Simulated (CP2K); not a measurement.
Consider thiophenol at its PBE geometry (Å).

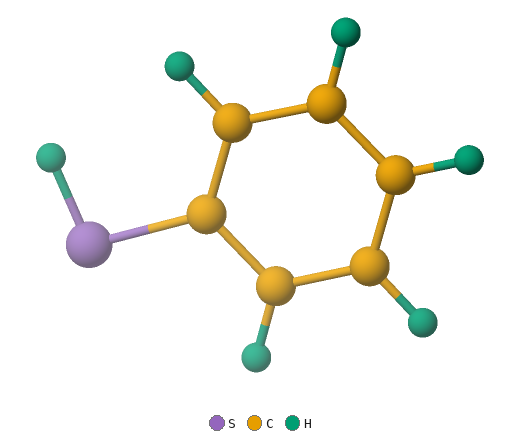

The molecule (sulfur purple, carbon orange, hydrogen teal).

```xyz
13

S     2.7933   -0.4012   -0.5068
C     1.0641   -0.1739   -0.2001
C     0.2132   -1.2671   -0.4370
C    -1.1588   -1.1478   -0.2105
C    -1.7021    0.0557    0.2489
C    -0.8554    1.1438    0.4802
C     0.5198    1.0355    0.2604
H     3.1766    0.8417   -0.1450
H     0.6262   -2.2096   -0.7973
H    -1.8066   -2.0046   -0.3968
H    -2.7736    0.1456    0.4221
H    -1.2647    2.0898    0.8354
H     1.1679    1.8921    0.4465
```

Method: CP2K XAS_TDP, all-electron GAPW, PBEh(45%), aug-cc-pVDZ, TDA, GW2X-corrected core level, ZORA, spin–orbit coupling.

**Question.** Where do the S L₂,₃-edge lines lie, and how strong are they?

Leading lines: S1 168.23 eV. The leading line of an atom is its first one with 35 % of the strongest within 2.5 eV of its lowest line over the strength cut. Core ionisation energies at this level: S1 171.04/171.14/172.21 eV; the 2p½ level lies 1.12 eV above the 2p3/2 pair.

The first six lines of each atom computed with a strength over 0.0003:

| atom | energy (eV) | states | strength, one atom | above the computed threshold |
| --- | --- | --- | --- | --- |
| S1 (bonded to C and H) | 166.93 | 1 | 0.0016 |  |
|  | 167.19 | 1 | 0.0013 |  |
|  | 168.01 | 1 | 0.0012 |  |
|  | 168.23 | 1 | 0.0024 |  |
|  | 168.28 | 1 | 0.0010 |  |
|  | 168.31 | 1 | 0.0007 |  |

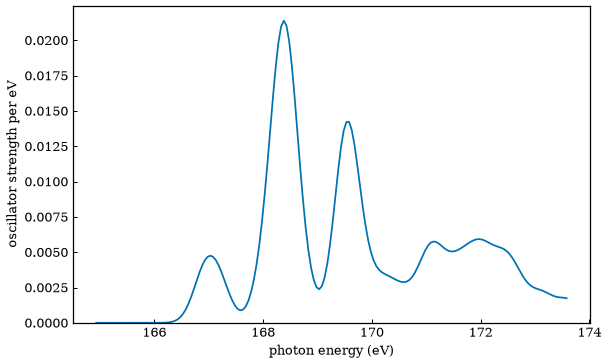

All atoms added, broadened by 0.5 eV.

Lines are vertical, at one geometry, with no vibrational structure. GW2X ionisation energies and lines can be off by 1 to 2 eV either way, and a good line position may hide errors that cancel. Rydberg lines, and the discretised continuum above threshold, depend on the basis and the box.

Measured cost: 33 s on 2 threads of Arm Neoverse V2, shared host (CP2K, core-level spectrum, PBEh(45%), all-electron, C6H6S, 13 atoms, basis aug-cc-pVDZ).

[Banner, clock and machine lines of the logs are left out without a mark of their own.]

[Logs are printed without paths, hosts, clocks, repeated set-up lines and the standing remarks that a program may print on its own settings, such as how far it seeks lower states.]

[Hosts, paths, dates, database ids (printed as entryN), source tags and the programs' standing remarks are cut or masked in the printed files.]
